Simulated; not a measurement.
# Y (model cell, started as body-centred cubic): following an unstable mode, part 2 of 2

Which phase does Y (model cell, started as body-centred cubic) fall into along its unstable mode, and how much energy does it gain?

DFT PBE, scalar-relativistic, plane waves, PAW; PAW set soft_1.

So far, highest frequency on the path or at a solved wavevector (cm⁻¹): step 2 (phonons on a q mesh) 138. Also lowest frequency on the path (cm⁻¹): step 2 -68.1.

This is not the structure that Y takes at ambient pressure and room temperature (hexagonal, No. 194); it is a model or a phase of other conditions.

## (6) Relaxing from the distorted cell

Starting from the lowest point found, all atoms and the cell are let go, so that strain and other modes of the same symmetry can join in.

input.yaml

```yaml
crystal:
  lattice:
    - [-2.0199948569, 2.0199948569, 2.0199948569]
    - [2.0199948569, -2.0199948569, 2.0199948569]
    - [4.0399897138, 4.0399897138, 0.0]
  atoms:
    - { symbol: "Y", position: [-0.0560086005, 0.0560086005, 0.0] }
    - { symbol: "Y", position: [0.5560086005, 0.4439913995, 0.5] }
kpoints:
  mp_grid: { grid: [12, 12, 8] }
hamiltonian:
  xc: pbe
  pseudopotentials: { kind: paw, paw: { folder: soft_1 } }
scf:
  occupations: { method: methfessel_paxton, width: 0.2 }
output:
  forces: true
  stress: true
  eigenvalues: true
  write_density: true
  write_potential: true
  elf: true
  volumetric_format: npy
relax:
  adjacent_minimum: "off"
  f_tol: 0.002
  max_steps: 120
  cell: { stress_tol: 0.03 }
```

Run with:

```
$ dft run input.yaml --threads 8 --pin off --max-ram 16384MiB --backend cpu --events-out ev --progress --plain --runs-dir out
```

Numbers of over 12 decimals in the logs are rounded to 6 here.

The program printed:

```text
[...]
Crystal: 2 atoms, lattice volume = 65.939 Å³
Basis set: ecut = 420 eV, 1281 PW (Γ), exchange–correlation on 48×48×80 points (8 copies of the dense FFT grid, shifted against one another)
Bands: 15, of which v1, the nominal top of the filled ones, is band 11 counted from 1 (10 counted from 0)
Symmetry: 8 space group operations
[...]
k-points: 215 of 1152
[...]
SCF iter   1: F=—  HF=-7697.268196 eV  |F-HF|=—  |Δ(HF+E_count)|=         —  Δρ=1.44e-2  dr2=2.09e-1  ethr=3.10e-3  ⟨swp⟩=4.4  Hψ=13823  notcnv=0
[...]
SCF iter   6: F=-7697.215475 eV  HF=-7697.215475 eV  |F-HF|=1.33e-8  |Δ(HF+E_count)|=   4.30e-7  S|Δr|=    0.00e0  Δρ=7.77e-6  dr2=2.81e-8  ethr=4.55e-10  ⟨swp⟩=9.7  Hψ=21642  notcnv=0
SCF 1 converged in 6 iterations: F = -7697.215475 eV  dr2 = 2.81e-8
[...]
relax step   1: F+E_penalty+E_count = -7697.21547471 eV  Δ(F+E_penalty+E_count) = +0.000e0 eV  max|allowed force component| = 9.892e-3 eV/Å  Δτ_max = 0.0000 Å  P = -0.023 GPa  Ω = 65.939 Å³  (6 SCF iters, dr2 threshold 1.00e-7 eV, accepted)
Crystal: 2 atoms, lattice volume = 66.034 Å³
Basis set: ecut = 420 eV, 1259 PW (Γ), exchange–correlation on 48×48×80 points (8 copies of the dense FFT grid, shifted against one another)
[...]
iter 1 solved again at ethr=9.91e-6 eV; its pass at ethr=3.10e-3 eV (dr2=2.18e-3 eV) is discarded
[...]
SCF iter   5: F=-7697.316820 eV  HF=-7697.316820 eV  |F-HF|=7.09e-9  |Δ(HF+E_count)|=   1.05e-7  S|Δr|=    0.00e0  Δρ=4.88e-6  dr2=9.17e-9  ethr=9.09e-10  ⟨swp⟩=9.1  Hψ=23253  notcnv=0
SCF 2 converged in 5 iterations: F = -7697.316820 eV  dr2 = 9.17e-9
relax step   2: F+E_penalty+E_count = -7697.31682011 eV  Δ(F+E_penalty+E_count) = -1.013e-1 eV  max|allowed force component| = 7.686e-2 eV/Å  Δτ_max = 0.0397 Å  P = -0.220 GPa  Ω = 66.034 Å³  energy of the carried Pulay correction = -3.083e-6 eV  (5 SCF iters, dr2 threshold 2.00e-7 eV, accepted)
Crystal: 2 atoms, lattice volume = 64.753 Å³
Basis set: ecut = 420 eV, 1247 PW (Γ), exchange–correlation on 48×48×80 points (8 copies of the dense FFT grid, shifted against one another)
[...]
SCF iter   6: F=-7697.366153 eV  HF=-7697.366153 eV  |F-HF|=1.79e-9  |Δ(HF+E_count)|=   3.88e-8  S|Δr|=    0.00e0  Δρ=2.53e-6  dr2=2.87e-9  ethr=2.88e-10  ⟨swp⟩=5.1  Hψ=18178  notcnv=0
SCF 3 converged in 6 iterations: F = -7697.366153 eV  dr2 = 2.87e-9
relax step   3: F+E_penalty+E_count = -7697.36615329 eV  Δ(F+E_penalty+E_count) = -4.933e-2 eV  max|allowed force component| = 1.204e-1 eV/Å  Δτ_max = 0.1646 Å  P = +0.632 GPa  Ω = 64.753 Å³  energy of the carried Pulay correction = +3.896e-5 eV  (6 SCF iters, dr2 threshold 2.00e-7 eV, accepted)
[...]
relax step   4: F+E_penalty+E_count = -7697.37655302 eV  Δ(F+E_penalty+E_count) = -1.040e-2 eV  max|allowed force component| = 4.910e-2 eV/Å  Δτ_max = 0.0657 Å  P = +0.055 GPa  Ω = 65.633 Å³  energy of the carried Pulay correction = +9.933e-6 eV  (5 SCF iters, dr2 threshold 2.00e-7 eV, accepted)
[...]
relax step   5: F+E_penalty+E_count = -7697.38257637 eV  Δ(F+E_penalty+E_count) = -6.023e-3 eV  max|allowed force component| = 2.322e-3 eV/Å  Δτ_max = 0.0159 Å  P = -0.014 GPa  Ω = 65.730 Å³  energy of the carried Pulay correction = +6.774e-6 eV  (4 SCF iters, dr2 threshold 2.00e-7 eV, accepted)
[...]
relax step   6: F+E_penalty+E_count = -7697.38258655 eV  Δ(F+E_penalty+E_count) = -1.018e-5 eV  max|allowed force component| = 1.197e-4 eV/Å  Δτ_max = 0.0015 Å  P = -0.000 GPa  Ω = 65.707 Å³  energy of the carried Pulay correction = +7.521e-6 eV  (4 SCF iters, dr2 threshold 2.44e-9 eV, accepted)
Basis set: ecut = 420 eV, 1263 PW (Γ), exchange–correlation on 50×50×80 points (8 copies of the dense FFT grid, shifted against one another)
[...]
SCF iter   4: F=-7697.382611 eV  HF=-7697.382611 eV  |F-HF|=9.09e-13  |Δ(HF+E_count)|=  1.02e-10  S|Δr|=    0.00e0  Δρ=9.60e-8  dr2=2.85e-12  ethr=1.00e-12  ⟨swp⟩=5.9  Hψ=14442  notcnv=0
SCF 7 converged in 4 iterations: F = -7697.382611 eV  dr2 = 2.85e-12
relax step   7: F+E_penalty+E_count = -7697.38261118 eV  Δ(F+E_penalty+E_count) = -2.462e-5 eV  max|allowed force component| = 1.097e-4 eV/Å  Δτ_max = 0.0000 Å  P = +0.001 GPa  Ω = 65.707 Å³  stress off target by 5.71e-3 GPa  SCF on the basis re-selected at this cell (its energy is not comparable with the rows above)  (4 SCF iters)
basis re-selected at this cell: Δ(F+E_penalty+E_count) = -2.462e-5 eV, ΔP = +0.001 GPa vs the last step (what re-selecting the basis moved, of the pressure what is left beyond the Pulay correction that the steps carried, after the strain that the cell walked since its last selection, with what the two solves' SCF thresholds leave and, on support functions, any second-order correction that the steps lacked; it is no measure of the basis error at this ecutwfc). The dense FFT grid was sized anew with the basis: this SCF ran on 25×25×40 points, the steps before it on 24×24×40, so part of this shift can come from that change (see relax.cell in the input reference). [rest of the remark cut]
SCF converged after 4 iterations
[...]
Free energy (F): -7697.382611 eV
[...]
Internal energy: -7697.379952 eV  (E = F + TS)
E sigma→0 (E₀):  -7697.381946 eV
Entropy (-TS):   -0.002659 eV (-1.330 meV/atom)
Fermi energy:    9.370605 eV
[...]
--- Forces (eV/Å), atoms counted from 1 ---
  atom   1  Y      0.00010974    -0.00010974     0.00000000
  atom   2  Y     -0.00010974     0.00010974     0.00000000
  max |Σ_I F_I| component: 0.00e0 eV/Å
--- Stress (GPa, compression-positive) ---
        0.002769      -0.002943       0.000000
       -0.002943       0.002769       0.000000
        0.000000       0.000000      -0.002979
  P = ⅓ Tr σ = 0.0009 GPa (0.009 kbar)
--- Band table (eV; the first three rows and the last of 215) ---
  k-point 0: bands = [... 7 lower, -12.9675, 4.7262, 7.5443, 10.3242, 11.1044, 11.1071, 11.4992, 11.7307]
  k-point 1: bands = [... 7 lower, -12.9921, 4.8299, 7.4741, 10.2250, 11.0379, 11.0404, 11.3961, 11.6360]
  k-point 2: bands = [... 7 lower, -13.0224, 5.1311, 7.2221, 10.0815, 10.9446, 10.9469, 11.1152, 11.4176]
  k-point 214: bands = [... 7 lower, -13.1169, 7.7379, 7.7379, 9.4587, 9.4587, 10.7534, 10.7534, 12.1088]
--- Relaxed structure (6 steps of the walk, 6 accepted, 1 SCFs on fresh bases) ---
  F+E_penalty+E_count = -7697.38261118 eV   max|allowed force component| = 1.097e-4 eV/Å   (the final SCF, on the basis selected at the relaxed cell)
  cell:  # Å, volume = 65.7070 Å³
    - [-2.238989, 2.238989, 1.828464]
    - [2.238989, -2.238989, 1.828464]
    - [4.012486, 4.012486, 0]
  atoms:
    - { symbol: Y, position: [-0.083307, 0.083307, 0.0] }
    - { symbol: Y, position: [0.583307, 0.416693, 0.500000] }
```

Elapsed: 12 s, on 8 threads of Arm Neoverse V1, shared host; peak memory 0.55 GiB; 93 s of CPU time.

Relaxation path:

| step | energy less that of the first step (eV) | largest force component (eV/Å) | pressure (GPa) | volume (Å³) |
| --- | --- | --- | --- | --- |
| 1 | 0.0000 | 0.0099 | -0.02 | 65.94 |
| 2 | -0.1013 | 0.0769 | -0.22 | 66.03 |
| 3 | -0.1507 | 0.1204 | 0.63 | 64.75 |
| 4 | -0.1611 | 0.0491 | 0.06 | 65.63 |
| 5 | -0.1671 | 0.0023 | -0.01 | 65.73 |
| 6 | -0.1671 | 0.0001 | 0.00 | 65.71 |
| 7* | -0.1671 | 0.0001 | 0.00 | 65.71 |

Relaxation steps marked * repeat the geometry before them on a plane-wave basis chosen anew for their cell, so energy and pressure can jump there.

Forces are held to the 8 operations that the run works with; a distortion that breaks them can't arise in this run.

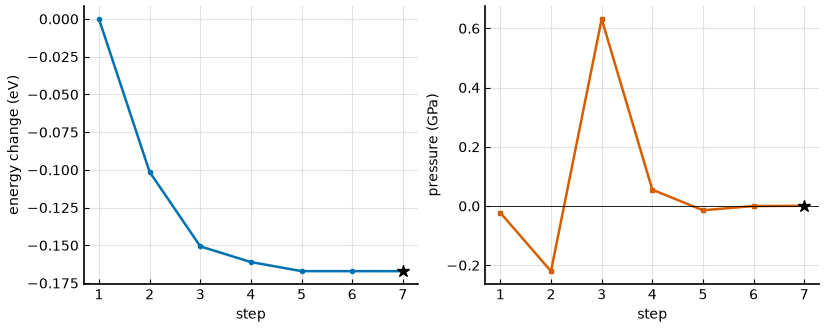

Energy and pressure along the relaxation. Stars mark steps on a basis chosen anew.

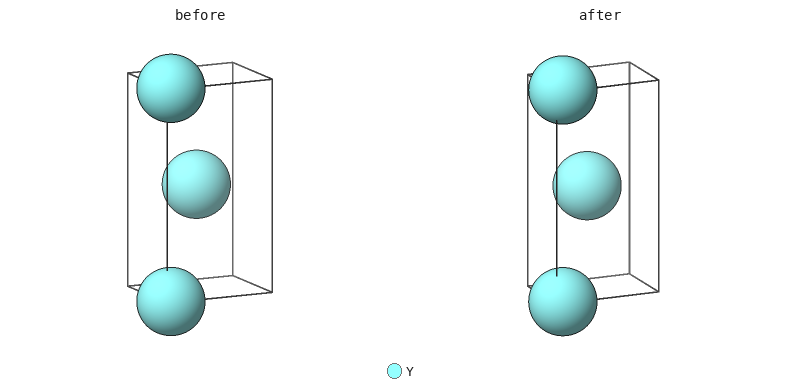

The structure before and after the relaxation, drawn at the same scale.

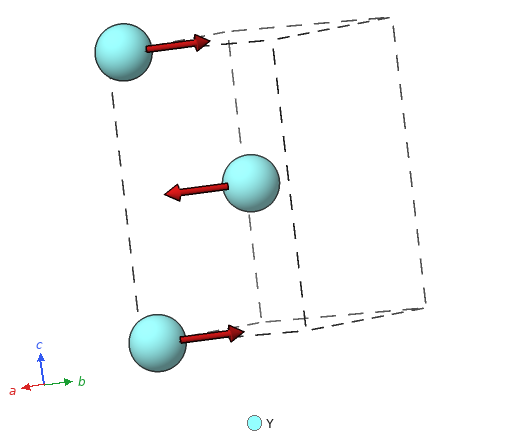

Displacements in the relaxation, exaggerated, measured against the changing cell; the longest in the cell stands for 0.17 Å. Some periodic images of atoms are drawn too.

| cell as run | before | after | change |
| --- | --- | --- | --- |
| a (Å) | 3.499 | 3.656 | +4.5 % |
| b (Å) | 3.499 | 3.656 | +4.5 % |
| c (Å) | 5.713 | 5.675 | -0.7 % |
| γ (°) | 109.47 | 119.99 | +9.6 % |
| volume (Å³/atom) | 32.97 | 32.85 | -0.4 % |

The atoms that moved most (Å, as changes of fractional coordinates times the final cell):

| atom | dx | dy | dz | length |
| --- | --- | --- | --- | --- |
| Y1 | 0.122 | -0.122 | 0.000 | 0.173 |
| Y2 | -0.122 | 0.122 | 0.000 | 0.173 |

The relaxed structure:

```cif
data_structure
_symmetry_space_group_name_H-M 'P 1'
_symmetry_Int_Tables_number 1
_cell_length_a 3.6564
_cell_length_b 3.6564
_cell_length_c 5.6745
_cell_angle_alpha 90.000
_cell_angle_beta 90.000
_cell_angle_gamma 119.991
_cell_volume 65.71
loop_
_atom_site_label
_atom_site_type_symbol
_atom_site_fract_x
_atom_site_fract_y
_atom_site_fract_z
_atom_site_occupancy
Y1 Y 0.91669 0.08331 0.00000 1
Y2 Y 0.58331 0.41669 0.50000 1
```

Numbers from this step:

| Quantity | Value |
| --- | --- |
| pressure | 8.53e-4 GPa |
| volume per atom | 32.85 Å³ |

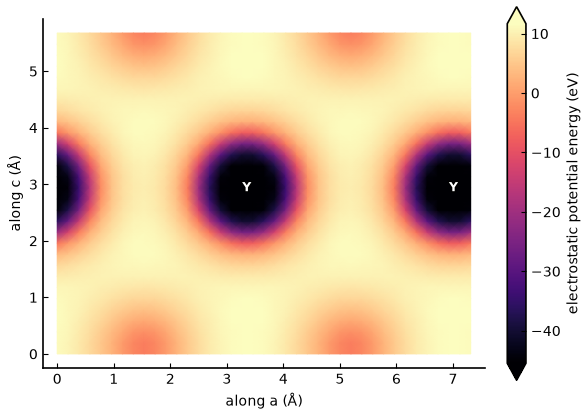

Electrostatic potential energy in the ac plane at fractional y = 0.083, with atoms of Y within 0.2 Å of it. With pseudopotentials it is smooth inside the atoms' cores, unlike the true potential. The map starts off the cell's origin, so that atoms lie inside it.

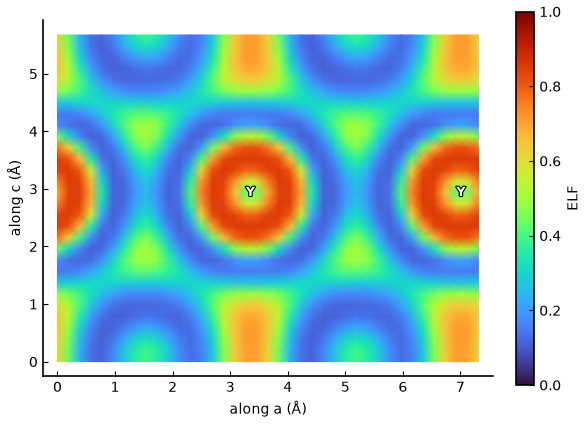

ELF in the ac plane at fractional y = 0.083, with atoms of Y within 0.2 Å of it. It is the smooth field of the valence electrons, not physical close to the nuclei. The map starts off the cell's origin, so that atoms lie inside it.

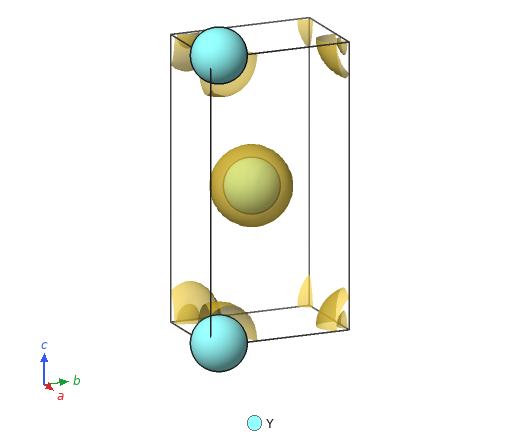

Surface of ELF = 0.79.

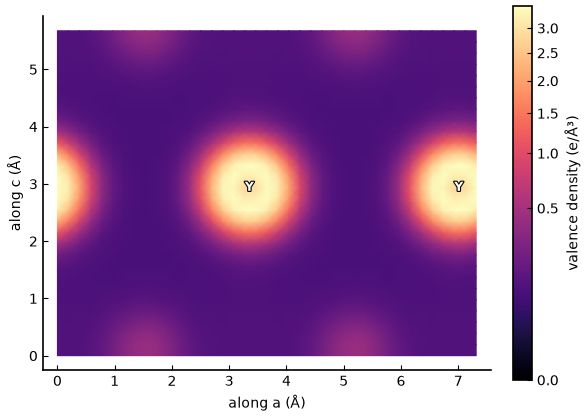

Valence density in the ac plane at fractional y = 0.083, with atoms of Y within 0.2 Å of it. It is the smooth field of the valence electrons, not physical close to the nuclei. The map starts off the cell's origin, so that atoms lie inside it. The colour scale is stretched toward low values.

The distorted start has space group Cmcm; the relaxation ends in P6_3/mmc.

## (7) The new phase in its own primitive cell

The relaxed structure is symmetrised, reduced to its primitive cell and relaxed tightly, as its phonons need.

input.yaml, the sections that differ from step 6:

```yaml
crystal:
  lattice:
    - [3.6564221298, 0.0, 0.0]
    - [-1.8282110649, 3.1665544514, 0.0]
    - [0.0, 0.0, 5.6745118258]
  atoms:
    - { symbol: "Y", position: [0.6666666667, 0.3333333333, 0.75] }
    - { symbol: "Y", position: [0.3333333333, 0.6666666667, 0.25] }
kpoints:
  mp_grid: { grid: [15, 15, 8] }
output:
  forces: true
  stress: true
  eigenvalues: true
relax:
  adjacent_minimum: "off"
  f_tol: 0.001
  max_steps: 60
  cell: { stress_tol: 0.01 }
# hamiltonian, scf: as in step 6
```

The program printed:

```text
[...]
Crystal: 2 atoms, lattice volume = 65.701 Å³
Basis set: ecut = 420 eV, 1255 PW (Γ), exchange–correlation on 50×50×80 points (8 copies of the dense FFT grid, shifted against one another)
Bands: 15, of which v1, the nominal top of the filled ones, is band 11 counted from 1 (10 counted from 0)
Symmetry: 24 space group operations
[...]
k-points: 135 of 1800
[...]
k-point 134: bands = [... 7 lower, -13.0665, 8.9877, 8.9877, 9.0062, 9.0062, 9.7802, 9.7802, 12.1430]
--- Relaxed structure (2 steps of the walk, 2 accepted, 1 SCFs on fresh bases) ---
[...]
cell:  # Å, volume = 65.6961 Å³
    - [3.656574, 0.0, 0.0]
    - [-1.828287, 3.166686, 0.0]
    - [0.0, 0.0, 5.673623]
  atoms:
    - { symbol: Y, position: [0.666667, 0.333333, 0.750000] }
    - { symbol: Y, position: [0.333333, 0.666667, 0.25] }
[key lines of the parts left out:]
SCF converged after 5 iterations
Free energy (F): -7697.382670 eV
Fermi energy:    9.370312 eV
P = ⅓ Tr σ = 0.0001 GPa (0.001 kbar)
```

Elapsed: 3.2 s, on 8 threads; peak memory 0.48 GiB; 23 s of CPU time.

Little changed from the start: no atom moved by 0.005 Å and no cell edge by 0.1 %.

Numbers from this step:

| Property | Result |
| --- | --- |
| pressure | 1.05e-4 GPa |

The forces vanish by symmetry and the pressure is 0.000 GPa, within the tolerances set. The cell now holds 32.85 Å³/atom.

## (8) Modes of the new phase, k-mesh 15×15×8

A relaxed structure may still be a saddle point, so its zone-centre modes are computed. No field response is asked, since the mesh shows no gap.

input.yaml, the sections that differ from step 7:

```yaml
crystal:
  lattice:
    - [3.6565735985, 0.0, 0.0]
    - [-1.8282867993, 3.1666856271, 0.0]
    - [0.0, 0.0, 5.6736234493]
  atoms:
    - { symbol: "Y", position: [0.6666666667, 0.3333333333, 0.75] }
    - { symbol: "Y", position: [0.3333333333, 0.6666666667, 0.25] }
output:
  eigenvalues: true
phonons:
  method: dfpt
# kpoints, hamiltonian, scf: as in step 7
# relax: removed
```

The program printed:

```text
zone centre: on kpoints.mp_grid the ground state, and the responses unless they are solved on pairs of k-points, stand on 320 of the mesh's 1800 k-points, reduced under 4 symmetry operations, with k and −k counted as one. Each operation leaves every solved displacement unchanged or reverses it
[...]
Crystal: 2 atoms, lattice volume = 65.696 Å³
Basis set: ecut = 420 eV, 1267 PW (Γ), exchange–correlation on 50×50×80 points (8 copies of the dense FFT grid, shifted against one another)
Bands: 15, of which v1, the nominal top of the filled ones, is band 11 counted from 1 (10 counted from 0)
Symmetry: 24 space group operations
k-points: 320 of 1800 (irreducible under 4 space group operations, time reversal used)
[...]
SCF iter   1: F=—  HF=-7697.430816 eV  |F-HF|=—  |Δ(HF+E_count)|=         —  Δρ=1.38e-2  dr2=1.91e-1  ethr=3.10e-3  ⟨swp⟩=4.3  Hψ=20185  notcnv=0
[...]
SCF iter   9: F=-7697.382670 eV  HF=-7697.382670 eV  |F-HF|=5.46e-12  |Δ(HF+E_count)|=  9.09e-12  S|Δr|=    0.00e0  Δρ=3.50e-8  dr2=6.70e-13  ethr=1.00e-12  ⟨swp⟩=5.0  Hψ=18160  notcnv=0
SCF 1 converged in 9 iterations: F = -7697.382670 eV  dr2 = 6.70e-13
[...]
DFPT response loops at Γ: preconditioner auto → Kerker (q_TF=auto, 2.274 Å⁻¹) (partly filled bands, converged f_vac=0.000); β = 1.00, the filter's whole step (`scf.mixing.beta` (0.50) is not read by the response loops under this deck's `scf.mixing.preconditioner`; to damp them name `kerker` or `kerker_dos`, under which they read `scf.mixing.beta`, and type it under 1.00, their step now; both keys bind the ground state too); Broyden in place of MSR1
SCF converged after 9 iterations
[...]
Free energy (F): -7697.382670 eV
[...]
Internal energy: -7697.379838 eV  (E = F + TS)
E sigma→0 (E₀):  -7697.381962 eV
Entropy (-TS):   -0.002833 eV (-1.416 meV/atom)
Fermi energy:    9.370312 eV
[...]
--- Band table (eV; the first three rows and the last of 320) ---
  k-point 0: bands = [... 7 lower, -12.9648, 4.7278, 7.5459, 10.3278, 11.1074, 11.1074, 11.5024, 11.7336]
  k-point 1: bands = [... 7 lower, -12.9894, 4.8316, 7.4758, 10.2284, 11.0407, 11.0407, 11.3993, 11.6388]
  k-point 2: bands = [... 7 lower, -13.0201, 5.1329, 7.2241, 10.0844, 10.9472, 10.9472, 11.1182, 11.4202]
  k-point 319: bands = [... 7 lower, -13.0787, 8.0233, 8.0233, 9.5153, 9.5153, 10.1303, 10.1303, 11.8947]
--- Phonons (Γ-DFPT): 2 representative perturbations + reference, on 320 of 1800 k-points (Σ response iterations 6) ---
  k mesh reduced under 4 symmetry operations, with k and −k counted as one. Each operation leaves every solved displacement unchanged or reverses it
  ASR residual: 1.464e-5 → 0.000e0 eV/Å²; symmetrization residual: 1.419e-10 eV/Å²
  ASR residual per site (eV/Å²): 1.46e-5 1.46e-5
  Γ frequencies (cm⁻¹): 0.00 0.00 0.00 88.28 88.28 150.57
  non-analytic LO–TO correction: not included (Born effective charges unavailable; polar crystals: no LO–TO splitting at Γ)
```

Wall time 14 s (8 threads); peak memory 1.1 GiB; 95 s of CPU time.

This step gave:

* sum-rule residual before enforcement: 1.46e-5 eV/Å²
* point group: 6/mmm
* highest optical mode at the zone centre (no LO-TO term): 150.6 cm⁻¹
* lowest optical zone-centre mode: 88.28 cm⁻¹

Patterns of degenerate modes are one choice out of their space. Modes at Γ:

| mode | frequency (cm⁻¹) | symmetry |
| --- | --- | --- |
| 1 | 0.0 | acoustic |
| 2 | 0.0 | acoustic |
| 3 | 0.0 | acoustic |
| 4 | 88.3 | E2g |
| 5 | 88.3 | E2g |
| 6 | 150.6 | B1g |

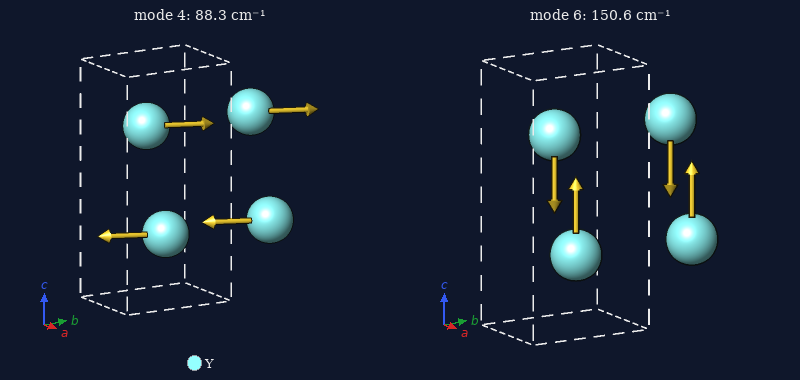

Displacement patterns of modes 4 and 6 at Γ; arrows are exaggerated. 1×2×1 cells are drawn.

Before it was imposed, the acoustic sum rule was missed by 1.5e-5 eV/Å². Small misses are needed for a sound result but don't prove that mesh and cutoff are converged. The lowest optical mode is real, 88.3 cm⁻¹.

## (9) Results

- unstable mode of the parent: q = (0, 0, -0.5), 68i cm⁻¹
- depth at the lowest point sampled: 39.9 meV/atom
- largest atomic shift at that point: 0.32 Å
- space group reached (within 0.01 Å): P6_3/mmc
- energy gained over the parent (first relaxation, on the mesh of the frozen mode): 124 meV/atom
- volume per atom, phase reached: 32.8 Å³
- lowest optical zone-centre mode, phase reached: 88.3 cm⁻¹
- highest optical mode at the zone centre (no LO-TO term), phase reached: 151 cm⁻¹

What this shows: Along this mode the structure falls into P6_3/mmc, 124 meV/atom below the parent. At the parent's cell the well is 39.95 meV/atom deep on the steps tried, with its lowest point at a shift of 0.32 Å. Relaxing atoms and cell changes the gain by +83.92 meV/atom against the lowest step (energies at zero smearing). Most of the total comes from this relaxation. The new phase has no imaginary mode at the zone centre of its cell; other wavevectors were not checked. Of the 2 patterns followed to their end from this parent, this one reaches the lowest energy. Each path keeps the symmetry of its pattern, so a lower phase may lie along a pattern not tried. With no gap, or one that is small against the smearing, the frequencies hang on the k mesh and the smearing, most of all near Kohn anomalies. The starting cell was built on a prototype and not taken from a measurement, so the phase need not exist.

[Logs are printed without paths, hosts, clocks, repeated set-up lines and the standing remarks that a program may print on its own settings, such as how far it seeks lower states.]

[Hosts, paths, dates, database ids (printed as entryN), source tags and the programs' standing remarks are cut or masked in the printed files.]
